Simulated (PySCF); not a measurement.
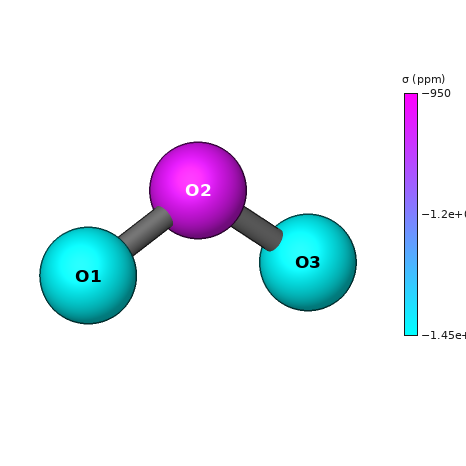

Atoms are coloured by their isotropic NMR shieldings (O only, the others grey). The computed structure is the end point of a PBE0-D3(BJ)/def2-SVP optimisation. No frequency run is at hand to confirm it as a minimum. Properties computed with GIAO WP04/pcSseg-1 NMR shielding, non-relativistic, IEF-PCM chloroform (PySCF 2.14.0).

Give the isotropic NMR shieldings of the O atoms atom by atom.

```tsv
atom	σ (ppm)
O1	−1440.5
O2	−996.7
O3	−1440.4
```

The WP04/pcSseg-1 NMR shielding run behind this (3 atoms in its input) needed 0.75 s of wall time on one thread of Intel Xeon 6975P-C, with a peak memory of 0.29 GiB. The host was shared with other jobs.
